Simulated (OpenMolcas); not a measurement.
# Single-point calculation of BPH3F3

The run: single-point calculation of BPH3F3, SMILES [BH3-][P+](F)(F)F. Method and program: HF/ANO-R0, RHF, sfX2C (OpenMolcas 26.06).

The geometry comes from this level: GFN2-xTB.

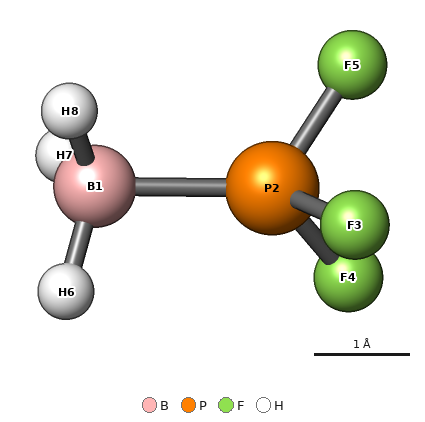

*The structure (ball-and-stick view, seen at a tilt; atoms are numbered from 1 in the order of the input).*

**Input**
```
&GATEWAY
Coord
8
angstrom
B       -0.083970       1.003810       0.527130
P        0.054140      -0.646920      -0.340200
F        0.307070      -1.992980       0.458020
F       -1.130450      -1.236380      -1.213750
F        1.170780      -0.931760      -1.428850
H       -1.002970       0.881620       1.259750
H       -0.266410       1.783920      -0.341500
H        0.951810       1.138690       1.079400
Basis
ANO-R0
Group
NoSym
&SEWARD
&SCF
PrOrbitals
0
```

Run on 1 thread of Intel Xeon (Sapphire Rapids), 16 GiB of memory available, shared host.

Run as:
```bash
export MOLCAS_MEM=1860
pymolcas step1.inp > step1.log
```

**Output**
```
--- Start Module: gateway ---

                                              &GATEWAY

                       available to each process: 1.9 GB of memory, 1 thread

++    Symmetry information:
      ---------------------

                    Character Table for C1

                             E
                    a        1  x, y, xy, Rz, z, xz, Ry, yz, Rx, I
--

++    Basis set information:
      ----------------------

      Basis set label: B.ANO-R...2S1P.

      Electronic valence basis set:
      ------------------
      Associated Effective Charge   5.000000 au
      Associated Actual Charge      5.000000 au
      Nuclear Model: Finite nucleus - Gaussian distribution
        Gaussian exponent, Xi/bohr**(-2):  7.11787E+08

      Shell  nPrim  nBasis  Cartesian Spherical Contaminant
         s      12       2        X
         p       7       1        X

      Basis set label: P.ANO-R...3S2P.

      Electronic valence basis set:
      ------------------
      Associated Effective Charge  15.000000 au
      Associated Actual Charge     15.000000 au
      Nuclear Model: Finite nucleus - Gaussian distribution
        Gaussian exponent, Xi/bohr**(-2):  4.11175E+08

      Shell  nPrim  nBasis  Cartesian Spherical Contaminant
         s      16       3        X
         p      11       2        X

      Basis set label: F.ANO-R...2S1P.

      Electronic valence basis set:
      ------------------
      Associated Effective Charge   9.000000 au
      Associated Actual Charge      9.000000 au
      Nuclear Model: Finite nucleus - Gaussian distribution
        Gaussian exponent, Xi/bohr**(-2):  5.35469E+08

      Shell  nPrim  nBasis  Cartesian Spherical Contaminant
         s      13       2        X
         p       8       1        X

      Basis set label: H.ANO-R...1S.

      Electronic valence basis set:
      ------------------
      Associated Effective Charge   1.000000 au
      Associated Actual Charge      1.000000 au
      Nuclear Model: Finite nucleus - Gaussian distribution
        Gaussian exponent, Xi/bohr**(-2):  2.12482E+09

      Shell  nPrim  nBasis  Cartesian Spherical Contaminant
         s       7       1        X
--

++    Molecular structure info:
      -------------------------

                    ************************************************
                    **** Cartesian Coordinates / bohr, angstrom ****
                    ************************************************

     Center  Label                x              y              z                     x              y              z
        1      B1              -0.158680       1.896926       0.996131             -0.083970       1.003810       0.527130
        2      P2               0.102310      -1.222502      -0.642885              0.054140      -0.646920      -0.340200
        3      F3               0.580278      -3.766186       0.865532              0.307070      -1.992980       0.458020
        4      F4              -2.136241      -2.336420      -2.293655             -1.130450      -1.236380      -1.213750
        5      F5               2.212454      -1.760771      -2.700135              1.170780      -0.931760      -1.428850
        6      H6              -1.895339       1.666020       2.380582             -1.002970       0.881620       1.259750
        7      H7              -0.503442       3.371120      -0.645341             -0.266410       1.783920      -0.341500
        8      H8               1.798660       2.151812       2.039770              0.951810       1.138690       1.079400

                    ***************************************
                    *    InterNuclear Distances / bohr    *
                    ***************************************

               1 B1            2 P2            3 F3            4 F4            5 F5            6 H6
    1 B1       0.000000
    2 P2       3.533457        0.000000
    3 F3       5.712614        2.995682        0.000000
    4 F4       5.714425        2.996158        4.405017        0.000000
    5 F5       5.715191        2.995784        4.404506        4.405422        0.000000
    6 H6       2.232936        4.634168        6.158971        6.158413        7.377706        0.000000
    7 H7       2.233057        4.633390        7.375523        6.161086        6.159105        3.741785
    8 H8       2.232786        4.632520        6.155160        7.376059        6.160052        3.741360

               7 H7            8 H8
    7 H7       0.000000
    8 H8       3.741151        0.000000

                    *******************************************
                    *    InterNuclear Distances / angstrom    *
                    *******************************************

               1 B1            2 P2            3 F3            4 F4            5 F5            6 H6
    1 B1       0.000000
    2 P2       1.869825        0.000000
    3 F3       3.022985        1.585246        0.000000
    4 F4       3.023944        1.585499        2.331035        0.000000
    5 F5       3.024349        1.585300        2.330764        2.331249        0.000000
    6 H6       1.181619        2.452296        3.259187        3.258892        3.904114        0.000000
    7 H7       1.181683        2.451884        3.902959        3.260306        3.259258        1.980068
    8 H8       1.181539        2.451424        3.257171        3.903242        3.259759        1.979842

               7 H7            8 H8
    7 H7       0.000000
    8 H8       1.979732        0.000000

                    **************************************
                    *    Valence Bond Angles / degree    *
                    **************************************
                          Atom centers                 Phi
                      6 H6       1 B1       7 H7       113.83
                      6 H6       1 B1       8 H8       113.82
                      7 H7       1 B1       8 H8       113.80
                      3 F3       2 P2       4 F4        94.64
                      3 F3       2 P2       5 F5        94.64
                      4 F4       2 P2       5 F5        94.65
--

            Nuclear Potential Energy            264.86216035 au

--- Stop Module: gateway /rc=_RC_ALL_IS_WELL_ ---

--- Start Module: seward ---

                                              &SEWARD

                       available to each process: 1.9 GB of memory, 1 thread

               SEWARD will generate:
                  Multipole Moment integrals up to order  2
                  Kinetic Energy integrals
                  Nuclear Attraction integrals (finite nuclei - Gaussian type)
                  One-Electron Hamiltonian integrals
                  Velocity integrals
                  Relativistic X2C integrals
                  Orbital angular momentum around (  0.1303  -1.5601  -0.8193 )
                  Velocity quadrupole around (  0.1303  -1.5601  -0.8193 )
                  Atomic mean-field integrals
                  Two-Electron Repulsion integrals

                   Integrals are discarded if absolute value <: 1.00E-14
                   Integral cutoff threshold is set to       <: 1.00E-16

            Nuclear Potential Energy            264.86216035 au

      Basis set specifications :
      Symmetry species         a
      Basis functions           32

--- Stop Module: seward /rc=_RC_ALL_IS_WELL_ ---
--- Module seward spent 1 second ---

--- Start Module: scf ---

                                                &SCF

                       available to each process: 1.9 GB of memory, 1 thread

++    Input section:
      --------------

      Header of the integral files:

      Cartesian coordinates in angstrom:
      -----------------------------------------------------
      No.  Label        X            Y            Z
      -----------------------------------------------------
       1   B1        -0.08397000   1.00381000   0.52713000
       2   P2         0.05414000  -0.64692000  -0.34020000
       3   F3         0.30707000  -1.99298000   0.45802000
       4   F4        -1.13045000  -1.23638000  -1.21375000
       5   F5         1.17078000  -0.93176000  -1.42885000
       6   H6        -1.00297000   0.88162000   1.25975000
       7   H7        -0.26641000   1.78392000  -0.34150000
       8   H8         0.95181000   1.13869000   1.07940000
      -----------------------------------------------------
      Nuclear repulsion energy =  264.86216035
--

++    Orbital specifications:
      -----------------------

      Symmetry species               1
                                     a
      Frozen orbitals                0
      Occupied orbitals             25
      Secondary orbitals             7
      Deleted orbitals               0
      Total number of orbitals      32
      Number of basis functions     32
--

      Molecular charge                           0.000

++    Optimization specifications:
      ----------------------------

      SCF Algorithm: Conventional
      Minimized density differences are used
      Number of density matrices in core                 5
      Maximum number of NDDO SCF iterations            400
      Maximum number of HF SCF iterations              400
      Threshold for SCF energy change             1.00E-09
      Threshold for density matrix                1.00E-04
      Threshold for Fock matrix                   1.50E-04
      Threshold for linear dependence             1.00E-09
      Threshold at which DIIS is turned on        1.50E-01
      Maximum depth in the DIIS procedure                5
      Maximum depth in the BFGS Hessian update          30
      Threshold at which QNR/C2DIIS is turned on  7.50E-02
      Threshold for Norm(delta) (QNR/C2DIIS)      1.00E-03
      All orbitals punched on: SCFORB
--

      Input vectors read from INPORB
      Orbital file label: *Guess orbitals

++ Convergence information
                                   SCF        iterations: Energy and convergence statistics

Iter     Tot. SCF        One-elec.       Two-elec.     Energy      Max Dij or  Max Fij      DNorm      TNorm      AccCon     Time
         Energy          Energy          Energy        Change      Delta Norm                                                in Sec.
   1  -665.230379725 -1453.206215642   523.113675569   0.00E+00    4.18E-01*   5.39E-01*    9.82E+00   1.21E+02   None         0.
   2  -665.813158993 -1451.220020784   520.544701444  -5.83E-01*   1.27E-01*   6.49E-02*    3.33E+00   1.21E+02   EDIIS        0.
   3  -665.864954875 -1451.319961694   520.592846471  -5.18E-02*   4.04E-02*   1.55E-02*    9.91E-01   1.21E+02   c2DIIS       0.
   4  -665.871128093 -1451.394989634   520.661701194  -6.17E-03*   1.86E-02*   7.72E-03*    1.95E-01   1.21E+02   QNRc2DIIS    0.
   5  -665.871918246 -1451.403126114   520.669047520  -7.90E-04*   1.39E-02*   3.20E-03*    2.91E-02   1.21E+02   QNRc2DIIS    0.
   6  -665.872090333 -1451.410349723   520.676099042  -1.72E-04*   1.11E-03*   4.05E-04*    9.88E-03   1.21E+02   QNRc2DIIS    0.
   7  -665.872093193 -1451.405354261   520.671100721  -2.86E-06*   6.43E-04    1.40E-04     1.29E-03   1.21E+02   QNRc2DIIS    0.
   8  -665.872093612 -1451.402962997   520.668709038  -4.19E-07*   5.53E-05    1.72E-05     4.07E-04   1.21E+02   QNRc2DIIS    0.
   9  -665.872093617 -1451.402953670   520.668699706  -4.48E-09*   1.52E-05    4.28E-06     1.44E-04   1.21E+02   QNRc2DIIS    0.
  10  -665.872093617 -1451.402979527   520.668725562  -2.98E-10    4.90E-06    1.20E-06     4.35E-05   1.21E+02   QNRc2DIIS    0.

       Convergence after  10 Iterations
--

 *****************************************************************************************************************************
 *                                             SCF/KS-DFT Program, Final results                                             *
 *                                                       Final Results                                                       *
 *****************************************************************************************************************************

::    Total SCF energy                               -665.8720936171
      One-electron energy                           -1451.4029795269
      Two-electron energy                             520.6687255624
      Nuclear repulsion energy                        264.8621603474
      Kinetic energy (interpolated)                   679.7444655264
      Virial theorem                                    0.9795917840
      Total spin, S(S+1)                                0.0000000000
      Total spin, S                                     0.0000000000
      Max non-diagonal density matrix element           0.0000050191
      Max non-diagonal Fock matrix element              0.0000008150

      No orbitals printed

++    Molecular charges:
      ------------------

      Mulliken charges per centre
      ---------------------------

                B1      P2      F3      F4      F5      H6      H7      H8
      Total    6.1038 13.6237  9.2610  9.2609  9.2609  0.8298  0.8300  0.8299

      N-E     -1.1038  1.3763 -0.2610 -0.2609 -0.2609  0.1702  0.1700  0.1701

      Total electronic charge=   50.000000

      Total            charge=   -0.000000
--

++    Static properties:
      ------------------

      LoProp Charges per center

                   B1       P2       F3       F4       F5       H6       H7       H8
      Nuclear      5.0000  15.0000   9.0000   9.0000   9.0000   1.0000   1.0000   1.0000
      Electronic  -6.1109 -13.6574  -9.2171  -9.2170  -9.2170  -0.8602  -0.8603  -0.8602

      Total       -1.1109   1.3426  -0.2171  -0.2170  -0.2170   0.1398   0.1397   0.1398
--

++    Natural Bond Order analysis
      ---------------------------
      Based on LoProp computed density
      -------------------------------------------------------------------------------------
      Atom A       Atom B       Bond Order
      -------------------------------------------------------------------------------------
      NBO located      0.994 non-bonded electrons on atom B1
      NBO located      0.946 non-bonded electrons on atom P2
      NBO located      1.002 non-bonded electrons on atom P2
      NBO located      1.000 non-bonded electrons on atom P2
      NBO located      0.998 non-bonded electrons on atom P2
      NBO located      0.999 non-bonded electrons on atom P2
      NBO located      0.999 non-bonded electrons on atom P2
      NBO located      0.999 non-bonded electrons on atom F3
      NBO located      0.988 non-bonded electrons on atom F3
      NBO located      0.999 non-bonded electrons on atom F4
      NBO located      1.008 non-bonded electrons on atom F4
      NBO located      0.999 non-bonded electrons on atom F5
      NBO located      0.994 non-bonded electrons on atom F5
      The remaining   13.585 electrons are to be considered as diffuse
--

++    Molecular properties:
      ---------------------

      Charge (e):
                      =   -0.0000
      Dipole Moment (debye):
      Origin of the operator (angstrom)=    0.0689   -0.8255   -0.4336
                   X=  3.0369E-01               Y= -3.6278E+00               Z= -1.9080E+00           Total=  4.1102E+00
      Quadrupole Moment (debye*angstrom):
      Origin of the operator (angstrom)=    0.0689   -0.8255   -0.4336
                  XX= -4.1625E+01              XY=  8.5312E-01              XZ=  4.4616E-01              YY= -5.1774E+01
                  YZ= -5.3655E+00              ZZ= -4.4371E+01
      In traceless form (debye*angstrom)
                  XX=  6.4471E+00              XY=  1.2797E+00              XZ=  6.6923E-01              YY= -8.7756E+00
                  YZ= -8.0483E+00              ZZ=  2.3284E+00
--

--- Stop Module: scf /rc=_RC_ALL_IS_WELL_ ---

.##################.
.# Happy landing! #.
.##################.

    Timing: Wall=2.86 User=2.31 System=0.51
```

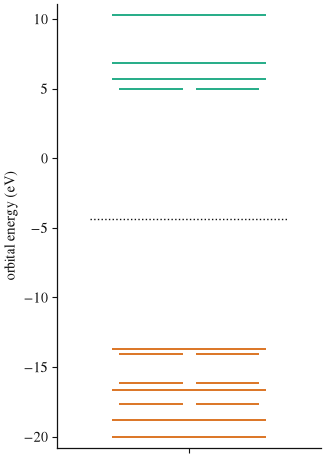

*Orbital energies near the frontier; the dotted line parts filled from empty levels, and levels within 0.02 eV of each other stand side by side.*

Highest filled −13.74 eV, lowest empty 4.99 eV, 18.73 eV apart.

**Summary**

| quantity | value |
| --- | --- |
| outcome | converged |
| total energy | −665.872094 hartree |
| basis functions | 32 |
| HOMO | −13.74 eV |
| LUMO | 4.99 eV |
| dipole moment | 4.11 debye |
| wall time | 3.3 s |
| peak memory | 0.38 GiB |
